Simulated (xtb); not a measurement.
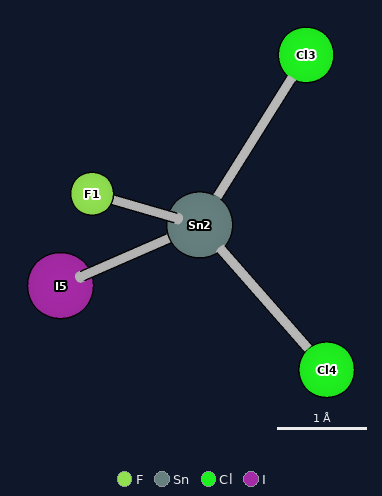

*The starting structure (ball-and-stick view, seen at a tilt; atoms are numbered from 1 in the order of the input). Sticks mark near contacts.*

**Geometry relaxation, with input and output: SnICl$_{2}$F (part 1 of 3)**

SnICl$_{2}$F, computed with GFN2-xTB (xtb 6.7.1 later snapshot).

What the program printed:
```
* xtb version 6.7.1
   ID    Z sym.   atoms
    1    9 F      1
    2   50 Sn     2
    3   17 Cl     3, 4
    4   53 I      5

           -------------------------------------------------
          |                Calculation Setup                |
           -------------------------------------------------

          program call               : xtb --opt tight --gfn 2 -- struc.xyz
          coordinate file            : struc.xyz
          omp threads                :                     1

           -------------------------------------------------
          |                 G F N 2 - x T B                 |
           -------------------------------------------------

      * Hamiltonian:
        H0-scaling (s, p, d)           1.850000    2.230000    2.230000
        zeta-weighting                 0.500000
      * Dispersion:
        s8                             2.700000
        a1                             0.520000
        a2                             5.000000
        s9                             5.000000
      * Repulsion:
        kExp                           1.500000    1.000000
        rExp                           1.000000
      * Coulomb:
        alpha                          2.000000
        third order                    shell-resolved
        anisotropic                    true
        a3                             3.000000
        a5                             4.000000
        cn-shift                       1.200000
        cn-exp                         4.000000
        max-rad                        5.000000

          ...................................................
          :                      SETUP                      :
          :.................................................:
          :  # basis functions                  44          :
          :  # atomic orbitals                  40          :
          :  # shells                           14          :
          :  # electrons                        32          :
          :  max. iterations                   250          :
          :  Hamiltonian                  GFN2-xTB          :
          :  restarted?                      false          :
          :  GBSA solvation                  false          :
          :  PC potential                    false          :
          :  electronic temp.          300.0000000     K    :
          :  accuracy                    1.0000000          :
          :  -> integral cutoff          0.2500000E+02      :
          :  -> integral neglect         0.1000000E-07      :
          :  -> SCF convergence          0.1000000E-05 Eh   :
          :  -> wf. convergence          0.1000000E-03 e    :
          :  Broyden damping             0.4000000          :
          :  net charge                          0          :
          :  unpaired electrons                  0          :
          ...................................................

 iter      E             dE          RMSdq      gap      omega  full diag
   1    -17.0455085 -0.170455E+02  0.306E+01    1.96       0.0  T
   2    -15.0578724  0.198764E+01  0.492E+01    6.55       1.0  T
   3    -19.4261890 -0.436832E+01  0.191E+01    2.74       1.0  T
   4    -19.8185255 -0.392337E+00  0.668E+00    2.04       1.0  T
   5    -19.7778620  0.406636E-01  0.115E+01    1.81       1.0  T
   6    -19.8851452 -0.107283E+00  0.444E+00    2.02       1.0  T
   7    -19.9129087 -0.277635E-01  0.117E+00    2.01       1.0  T
   8    -19.9119558  0.952942E-03  0.110E+00    2.02       1.0  T
   9    -19.9133011 -0.134537E-02  0.527E-01    1.98       1.0  T
  10    -19.9130300  0.271124E-03  0.746E-01    1.96       1.0  T
  11    -19.9136453 -0.615255E-03  0.894E-02    1.99       1.0  T
  12    -19.9136489 -0.359418E-05  0.982E-02    2.00       1.0  T
  13    -19.9136528 -0.394871E-05  0.350E-02    1.99       1.3  T
  14    -19.9136539 -0.103647E-05  0.218E-02    1.99       2.0  T
  15    -19.9136545 -0.678419E-06  0.365E-03    1.99      12.2  T
  16    -19.9136546 -0.187619E-07  0.208E-03    1.99      21.5  T
  17    -19.9136546 -0.468065E-08  0.333E-04    1.99     134.5  T
  18    -19.9136546  0.404835E-09  0.655E-04    1.99      68.3  T

   *** convergence criteria satisfied after 18 iterations ***

         #    Occupation            Energy/Eh            Energy/eV
      -------------------------------------------------------------
         1        2.0000           -1.0922518             -29.7217
       ...           ...                  ...                  ...
        10        2.0000           -0.4945710             -13.4580
        11        2.0000           -0.4812438             -13.0953
        12        2.0000           -0.4794017             -13.0452
        13        2.0000           -0.4764195             -12.9640
        14        2.0000           -0.4742772             -12.9057
        15        2.0000           -0.4587594             -12.4835
        16        2.0000           -0.4580027             -12.4629 (HOMO)
        17                         -0.3847248             -10.4689 (LUMO)
        18                         -0.1389427              -3.7808
        19                         -0.1369641              -3.7270
        20                         -0.1284179              -3.4944
        21                         -0.0639086              -1.7390
       ...                                ...                  ...
        40                          0.8268503              22.4997
      -------------------------------------------------------------
                  HL-Gap            0.0732780 Eh            1.9940 eV
             Fermi-level           -0.4213637 Eh          -11.4659 eV

 SCC (total)                   0 d,  0 h,  0 min,  0.007 sec
 SCC setup                      ...        0 min,  0.000 sec (  0.710%)
 Dispersion                     ...        0 min,  0.000 sec (  0.224%)
 classical contributions        ...        0 min,  0.000 sec (  0.048%)
 integral evaluation            ...        0 min,  0.001 sec ( 12.302%)
 iterations                     ...        0 min,  0.005 sec ( 67.441%)
 molecular gradient             ...        0 min,  0.001 sec ( 18.497%)
 printout                       ...        0 min,  0.000 sec (  0.649%)

         :::::::::::::::::::::::::::::::::::::::::::::::::::::
         ::                     SUMMARY                     ::
         :::::::::::::::::::::::::::::::::::::::::::::::::::::
         :: total energy             -19.905702454519 Eh    ::
         :: gradient norm              0.026924091156 Eh/a0 ::
         :: HOMO-LUMO gap              1.993994566285 eV    ::
         ::.................................................::
         :: SCC energy               -19.913649137169 Eh    ::
         :: -> isotropic ES           -0.009366373576 Eh    ::
         :: -> anisotropic ES         -0.001817623669 Eh    ::
         :: -> anisotropic XC         -0.005755721181 Eh    ::
         :: -> dispersion             -0.006175896194 Eh    ::
         :: repulsion energy           0.007946682651 Eh    ::
         :: add. restraining           0.000000000000 Eh    ::
         :: total charge              -0.000000000000 e     ::
         :::::::::::::::::::::::::::::::::::::::::::::::::::::

      -----------------------------------------------------------
     |                   =====================                   |
     |                        A N C O P T                        |
     |                   =====================                   |
     |               Approximate Normal Coordinate               |
     |                Rational Function Optimizer                |
      -----------------------------------------------------------

          ...................................................
          :                      SETUP                      :
          :.................................................:
          :   optimization level             tight          :
          :   max. optcycles                   200          :
          :   ANC micro-cycles                  20          :
          :   degrees of freedom                 9          :
          :.................................................:
          :   RF solver                   davidson          :
          :   write xtbopt.log                true          :
          :   linear?                        false          :
          :   energy convergence         0.1000000E-05 Eh   :
          :   grad. convergence          0.8000000E-03 Eh/α :
          :   maximum RF displ.          1.0000000          :
          :   Hlow (freq-cutoff)         0.1000000E-01      :
          :   Hmax (freq-cutoff)         5.0000000          :
          :   S6 in model hess.         20.0000000          :
          ...................................................

generating ANC from exact Hessian ...
Using Lindh-Hessian (1995)
 Shifting diagonal of input Hessian by    9.2878483831802423E-003
 Lowest  eigenvalues of input Hessian
    0.000000    0.000000    0.000000    0.000000    0.000000    0.000000
    0.010000    0.010129    0.010663    0.011869    0.012546    0.026186
    0.092344    0.129037    0.527482
 Highest eigenvalues
    0.011869    0.012546    0.026186    0.092344    0.129037    0.527482

........................................................................
.............................. CYCLE    1 ..............................
........................................................................

 iter      E             dE          RMSdq      gap      omega  full diag
   1    -19.9136546 -0.199137E+02  0.426E-04    1.99       0.0  T
   2    -19.9136546  0.370168E-09  0.750E-04    1.99      59.7  T
   3    -19.9136546 -0.600977E-09  0.159E-04    1.99     280.9  T
     SCC iter.                  ...        0 min,  0.001 sec
     gradient                   ...        0 min,  0.001 sec
 * total energy  :   -19.9057025 Eh     change       -0.4997247E-09 Eh
   gradient norm :     0.0269224 Eh/α   predicted     0.0000000E+00 (-100.00%)
   displ. norm   :     0.3746217 α      lambda       -0.5334119E-02
   maximum displ.:     0.3405888 α      in ANC's #6, #4, #1, ...

........................................................................
.............................. CYCLE    2 ..............................
........................................................................

 iter      E             dE          RMSdq      gap      omega  full diag
   1    -19.9097952 -0.199098E+02  0.465E+00    2.54       0.0  T
   2    -19.9141576 -0.436238E-02  0.326E+00    2.53       1.0  T
   3    -19.9166690 -0.251145E-02  0.114E+00    2.58       1.0  T
   4    -19.9145291  0.213992E-02  0.135E+00    2.62       1.0  T
   5    -19.9174898 -0.296073E-02  0.814E-01    2.59       1.0  T
   6    -19.9177182 -0.228418E-03  0.442E-01    2.58       1.0  T
   7    -19.9179453 -0.227018E-03  0.791E-02    2.59       1.0  T
   8    -19.9179482 -0.298108E-05  0.395E-02    2.59       1.1  T
   9    -19.9179488 -0.595935E-06  0.358E-02    2.59       1.2  T
  10    -19.9179505 -0.164555E-05  0.110E-02    2.59       4.1  T
  11    -19.9179507 -0.263893E-06  0.517E-03    2.59       8.6  T
  12    -19.9179508 -0.128067E-07  0.132E-03    2.59      33.8  T
  13    -19.9179508 -0.155123E-08  0.625E-04    2.59      71.5  T
  14    -19.9179508 -0.391690E-09  0.445E-04    2.59     100.6  T
     SCC iter.                  ...        0 min,  0.003 sec
     gradient                   ...        0 min,  0.001 sec
 * total energy  :   -19.8955354 Eh     change        0.1016702E-01 Eh
   gradient norm :     0.1047667 Eh/α   predicted    -0.3041359E-02 (-129.91%)
   displ. norm   :     0.2792916 α      lambda       -0.2806669E-01
   maximum displ.:     0.2655862 α      in ANC's #6, #7, #3, ...

........................................................................
.............................. CYCLE    3 ..............................
........................................................................

 iter      E             dE          RMSdq      gap      omega  full diag
   1    -19.9100787 -0.199101E+02  0.386E+00    2.34       0.0  T
   2    -19.9130606 -0.298196E-02  0.301E+00    2.04       1.0  T
   3    -19.9154275 -0.236685E-02  0.847E-01    2.16       1.0  T
   4    -19.9148282  0.599263E-03  0.101E+00    2.15       1.0  T
   5    -19.9158110 -0.982810E-03  0.733E-01    2.16       1.0  T
   6    -19.9160129 -0.201890E-03  0.602E-01    2.17       1.0  T
   7    -19.9161189 -0.105978E-03  0.241E-01    2.16       1.0  T
   8    -19.9161692 -0.502963E-04  0.339E-02    2.15       1.3  T
   9    -19.9161712 -0.197677E-05  0.177E-02    2.15       2.5  T
  10    -19.9161715 -0.307160E-06  0.691E-03    2.15       6.5  T
  11    -19.9161715 -0.245918E-07  0.249E-03    2.15      18.0  T
  12    -19.9161715 -0.384440E-08  0.110E-03    2.15      40.8  T
  13    -19.9161715 -0.975611E-09  0.626E-04    2.15      71.4  T
  14    -19.9161715 -0.303263E-09  0.243E-04    2.15     184.2  T
     SCC iter.                  ...        0 min,  0.003 sec
     gradient                   ...        0 min,  0.001 sec
 * total energy  :   -19.9069799 Eh     change       -0.1144446E-01 Eh
   gradient norm :     0.0087915 Eh/α   predicted    -0.1512800E-01 (  32.19%)
   displ. norm   :     0.1097953 α      lambda       -0.5579509E-03
   maximum displ.:     0.0582423 α      in ANC's #1, #7, #5, ...

........................................................................
.............................. CYCLE    4 ..............................
........................................................................

 iter      E             dE          RMSdq      gap      omega  full diag
   1    -19.9153401 -0.199153E+02  0.735E-01    2.02       0.0  T
   2    -19.9154094 -0.692819E-04  0.559E-01    2.05       1.0  T
   3    -19.9154187 -0.928377E-05  0.256E-01    2.04       1.0  T
   4    -19.9153670  0.516987E-04  0.297E-01    2.04       1.0  T
   5    -19.9154547 -0.876555E-04  0.571E-02    2.04       1.0  T
   6    -19.9154576 -0.289835E-05  0.304E-02    2.04       1.5  T
   7    -19.9154581 -0.551555E-06  0.290E-02    2.04       1.5  T
   8    -19.9154589 -0.810640E-06  0.111E-02    2.04       4.0  T
   9    -19.9154589  0.599525E-08  0.101E-02    2.04       4.4  T
  10    -19.9154590 -0.108429E-06  0.338E-03    2.04      13.2  T
  11    -19.9154590 -0.121035E-08  0.229E-03    2.04      19.5  T
  12    -19.9154590 -0.533049E-08  0.359E-04    2.04     124.4  T
  13    -19.9154590 -0.133490E-09  0.234E-04    2.04     191.1  T
     SCC iter.                  ...        0 min,  0.003 sec
     gradient                   ...        0 min,  0.001 sec
 * total energy  :   -19.9071731 Eh     change       -0.1932361E-03 Eh
   gradient norm :     0.0074122 Eh/α   predicted    -0.2823374E-03 (  46.11%)
   displ. norm   :     0.0584594 α      lambda       -0.1944180E-03
   maximum displ.:     0.0419413 α      in ANC's #1, #4, #8, ...

........................................................................
.............................. CYCLE    5 ..............................
........................................................................

 iter      E             dE          RMSdq      gap      omega  full diag
   1    -19.9155200 -0.199155E+02  0.383E-01    2.03       0.0  T
   2    -19.9155582 -0.382230E-04  0.283E-01    2.03       1.0  T
   3    -19.9155571  0.116226E-05  0.116E-01    2.03       1.0  T
   4    -19.9155208  0.362138E-04  0.228E-01    2.04       1.0  T
   5    -19.9155649 -0.440714E-04  0.477E-02    2.03       1.0  T
   6    -19.9155666 -0.167172E-05  0.175E-02    2.03       2.6  T
   7    -19.9155670 -0.366508E-06  0.107E-02    2.03       4.2  T
   8    -19.9155669  0.880147E-07  0.125E-02    2.03       3.6  T
   9    -19.9155671 -0.184784E-06  0.392E-03    2.03      11.4  T
  10    -19.9155671 -0.740958E-08  0.139E-03    2.03      32.2  T
  11    -19.9155671 -0.116643E-08  0.153E-03    2.03      29.2  T
  12    -19.9155671 -0.269916E-08  0.268E-04    2.03     166.7  T
  13    -19.9155671 -0.480789E-10  0.115E-04    2.03     390.3  T
     SCC iter.                  ...        0 min,  0.003 sec
     gradient                   ...        0 min,  0.001 sec
 * total energy  :   -19.9072819 Eh     change       -0.1087840E-03 Eh
   gradient norm :     0.0032777 Eh/α   predicted    -0.9754136E-04 ( -10.33%)
   displ. norm   :     0.0280949 α      lambda       -0.5579022E-04
   maximum displ.:     0.0134319 α      in ANC's #3, #9, #5, ...

........................................................................
.............................. CYCLE    6 ..............................
........................................................................
```

Timing: the xtb run behind this (5 atoms in its input) needed 0.07 s on one thread of Arm Neoverse V2. Command: `xtb --opt tight --gfn 2 -- struc.xyz | tee struc.out`. The host was shared, so the time is rough.
